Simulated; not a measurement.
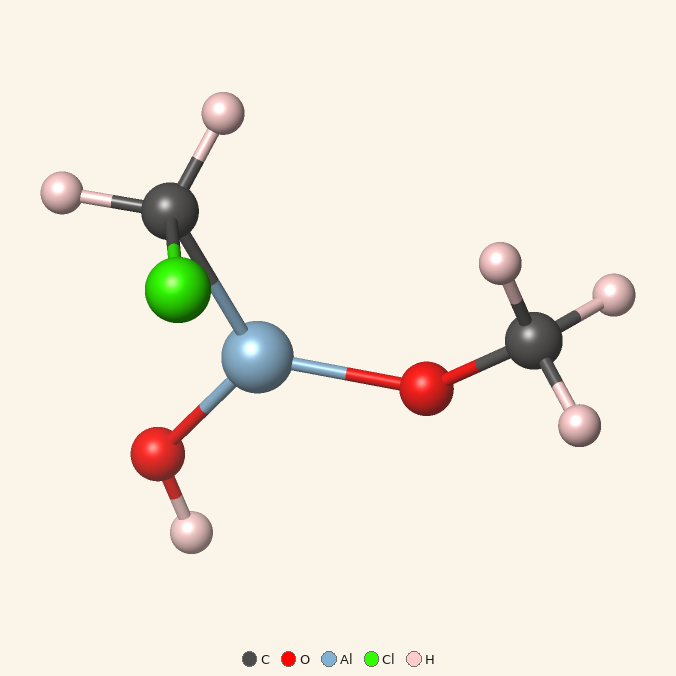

The computed structure is the end point of a PBE0-D4/def2-TZVP optimisation. No frequency run is at hand to confirm it as a minimum. Program: an electronic-structure code.

Tabulate dipole (D) at these levels: B3LYP-D4/def2-TZVPP; PBE-D4/def2-TZVPP; PBE0-D4/def2-TZVP; r2SCAN-D4/def2-TZVPP; ωB97M-V/def2-TZVPP.

| level | dipole (D) |
| --- | --- |
| B3LYP-D4/def2-TZVPP | 1.55 |
| PBE-D4/def2-TZVPP | 1.42 |
| PBE0-D4/def2-TZVP | 1.56 |
| r2SCAN-D4/def2-TZVPP | 1.54 |
| ωB97M-V/def2-TZVPP | 1.56 |

Run times: 5 timed runs behind this (inputs of 12 atoms) took 3.6 to 46 s of wall time each (median 4.7 s), on one NVIDIA H100 GPU, with 2 threads of AMD EPYC 7R13. The hosts and some GPUs were shared, and the program was a development build.
